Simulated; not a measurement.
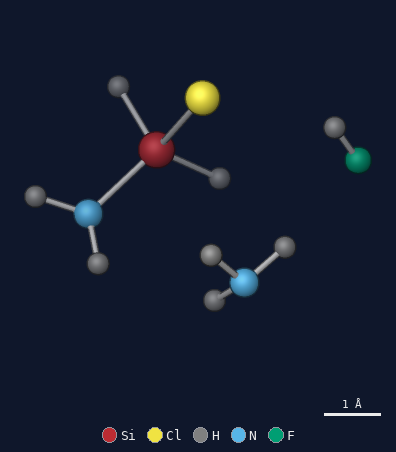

SiN2H8ClF, before the relaxation. The picture is a ball-and-stick view, seen at a tilt.

The run was meant to prepare an end point of a later path (reaction) calculation, from a guessed geometry; whether the relaxed structure still is that end point isn't judged here.

Level of theory: RKS PBE0-D4/def2-SVP.

Input
```yaml
crystal:
  periodic: [false, false, false]
  atoms:
    - { symbol: Si, position_ang: [-0.700005, -0.859949, -0.586145] }
    - { symbol: Cl, position_ang: [1.333391, -1.349974, -0.952325] }
    - { symbol: H, position_ang: [-1.417713, -2.033631, -1.15216] }
    - { symbol: H, position_ang: [-0.863365, -0.772031, 0.879839] }
    - { symbol: "N", position_ang: [-1.286169, 0.494542, -1.446443] }
    - { symbol: H, position_ang: [0.979135, 0.740751, 1.386309] }
    - { symbol: "N", position_ang: [0.750818, 1.541029, 0.798276] }
    - { symbol: H, position_ang: [1.664493, -1.47791, 1.645602] }
    - { symbol: F, position_ang: [1.317614, -1.146904, 2.420219] }
    - { symbol: H, position_ang: [-1.604913, 0.380958, -2.400358] }
    - { symbol: H, position_ang: [-0.993349, 1.443592, -1.258808] }
    - { symbol: H, position_ang: [1.074448, 1.356164, -0.145239] }
    - { symbol: H, position_ang: [-0.254485, 1.683463, 0.811232] }
basis:
  gaussian: { orbitals: def2-SVP }
hamiltonian:
  xc: pbe0
  dispersion: d4
relax:
  f_tol: 0.03
  max_steps: 50
```

Command:
```bash
dft run input.yaml --threads 2 --pin off --max-ram 3072MiB --backend cpu --events-out ev --progress --plain --runs-dir out
```

### Where does the relaxation end?

Cl2 moves most after the best rigid fit: 1.35 Å. By element the largest moves are Cl 1.35 Å, H 1.31 Å, F 1.02 Å, N 0.80 Å, Si 0.71 Å. Some distances before and after: H8–F9 0.911 → 0.936 Å, N5–H11 1.011 → 1.020 Å, Si1–N5 1.708 → 1.701 Å, Si1–Cl2 2.123 → 2.129 Å. Bond angles that change, for instance: H3–Si1–N5 105.6° → 109.3°, H4–Si1–N5 114.5° → 111.1°, Si1–N5–H11 123.5° → 120.9°. After 26 accepted moves (30 points after the start) the energy has fallen by 25.4 kJ/mol. The largest force component goes from 0.94 to 0.022 eV/Å. The line search rejected the trial steps at points 4, 7, 12, 21 of the run, counted from 0. The forces were under the threshold at step 8 (counted from 0), but the run went on from there.

History of the run:

| step | E − E(0), kJ/mol | largest force component, eV/Å | note |
| --- | --- | --- | --- |
| 0 | 0.00 | 0.9436 |  |
| 1 | -9.75 | 0.2965 |  |
| 2 | -11.28 | 0.7793 |  |
| 3 | -12.44 | 0.4108 |  |
| 4 | -11.86 | 0.3677 | rejected |
| 5 | -13.28 | 0.0703 |  |
| 6 | -13.46 | 0.1068 |  |
| 7 | -9.75 | 0.7909 | rejected |
| 8 | -13.56 | 0.0243 |  |
| 9 | -13.64 | 0.0340 |  |
| 10 | -13.70 | 0.0631 |  |
| 11 | -13.80 | 0.1112 |  |
| 12 | -13.68 | 0.3899 | rejected |
| 13 | -14.05 | 0.1024 |  |
| 14 | -14.42 | 0.1872 |  |
| 15 | -15.07 | 0.3461 |  |
| 16 | -15.10 | 1.0362 |  |
| 17 | -18.68 | 0.4145 |  |
| 18 | -21.75 | 0.1346 |  |
| 19 | -23.32 | 0.2459 |  |
| 21 | -20.15 | 0.6515 | rejected |
| 22 | -24.74 | 0.1739 |  |
| 23 | -24.83 | 0.0940 |  |
| 24 | -25.07 | 0.0644 |  |
| 25 | -25.17 | 0.0433 |  |
| 26 | -25.24 | 0.0748 |  |
| 27 | -25.29 | 0.0885 |  |
| 28 | -25.32 | 0.0630 |  |
| 29 | -25.35 | 0.0405 |  |
| 30 | -25.35 | 0.0221 |  |

Final geometry:

```xyz
13

Si   -0.9711   -1.5175   -0.6417
Cl    0.8654   -2.5911   -0.7257
H    -1.8100   -2.1617   -1.6832
H    -1.4599   -1.7319    0.7402
N    -0.8199    0.1414   -0.9881
H     1.0459    1.3712    1.1736
N     0.7632    2.3235    0.9481
H     1.4357   -1.3243    0.9021
F     1.2658   -0.6488    1.5281
H    -0.7274    0.4511   -1.9491
H    -0.3416    0.7693   -0.3423
H     0.9978    2.5171   -0.0219
H    -0.2440    2.4016    1.0600
```

After the run, drawn alike:

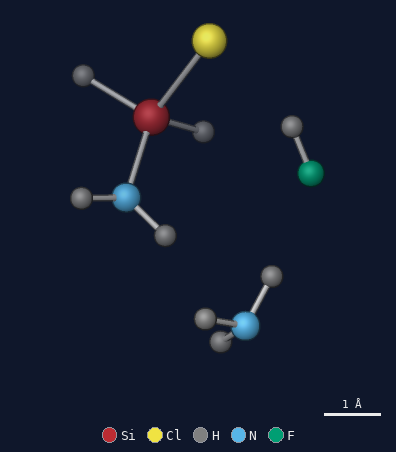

Cost: the PBE0-D4/def2-SVP relaxation behind this (13 atoms in its input) took 1.7 min of wall time on 2 threads of Intel Xeon Platinum 8488C (Sapphire Rapids), with a peak memory of 0.3 GiB. The host was shared with other jobs. The program was a development build.
